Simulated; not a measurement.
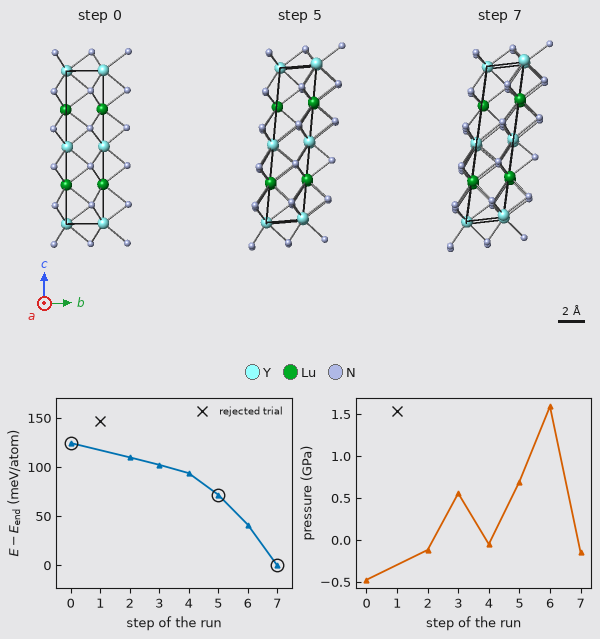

Frames of a relaxation of crystalline YLuN2 (a generated structure, set up in P1) (coarse preliminary run), marked on the history of the run. A ball-and-stick model of the cell of the calculation, seen along the a axis.

Level of theory: DFT PBE, scalar-relativistic, plane waves, PAW. (plane-wave cutoff 420 eV; k-point mesh 6 × 6 × 2; occupations gaussian; smearing width 0.2 eV; no spin polarisation; cell and atoms relaxed; force threshold 0.025 eV/Å; at most 60 steps)

Question: What happens along the run?

Answer: The run was cut off at its time limit before the relaxation converged, so the last structure is only a point on the way. The atom that moves furthest relative to the cell is a Y atom (0.72 Å roughly along +a). By element the largest moves are Y 0.72 Å, N 0.67 Å, Lu 0.27 Å. Cell: a 3.299 → 3.480 Å (+5.5 %), b 3.319 → 3.406 Å (+2.6 %), c 12.100 → 12.393 Å (+2.4 %), α 89.1° → 79.7°, β 90.2° → 83.2°, γ 119.1° → 120.3°. Volume +4.5 %. Among the contacts that change: N–Y 2.639 → 3.718 Å, Lu–N 2.448 → 3.410 Å, Lu–N 2.551 → 3.356 Å, N–Y 2.330 → 2.678 Å. Bonds break, among them: Lu–N (2.45 → 3.41 Å), Lu–N (2.55 → 3.36 Å), N–Y (2.64 → 3.72 Å). Bond angles that change, for instance: N–Y–N 128.6° → 101.7°, Y–N–Lu 136.2° → 110.9°, Y–N–Lu 128.8° → 104.3°. The space group stays P1 (No. 1). The energy falls by 125 meV per atom in 6 accepted moves (7 points after the start). The largest force component goes from 1 to 1.4 eV/Å. The pressure goes from −0.47 to −0.15 GPa. The line search rejected the trial step at point 1 of the run. The run took 6.2 min on 1 thread of Arm Neoverse V1 (shared host), peak memory 0.48 GiB. From step 0 to 5: an N atom moves most (0.33 Å), volume +2.1 %, energy −52.6 meV per atom. From step 5 to 7: a Y atom moves most (0.42 Å), volume +2.3 %, energy −72.0 meV per atom.

| step | E − E(0), meV/atom | largest force component, eV/Å | pressure, GPa | volume, Å³/atom | note |
| --- | --- | --- | --- | --- | --- |
| 0 | 0.00 | 1.0239 | -0.47 | 14.464 |  |
| 1 | 22.55 | 1.9043 | 1.54 | 14.267 | rejected |
| 2 | -14.58 | 0.2469 | -0.12 | 14.390 |  |
| 3 | -22.18 | 0.1867 | 0.56 | 14.384 |  |
| 4 | -30.67 | 0.3772 | -0.05 | 14.589 |  |
| 5 | -52.64 | 0.7778 | 0.70 | 14.774 |  |
| 6 | -83.08 | 1.0820 | 1.59 | 14.905 |  |
| 7 | -124.65 | 1.3629 | -0.15 | 15.112 |  |
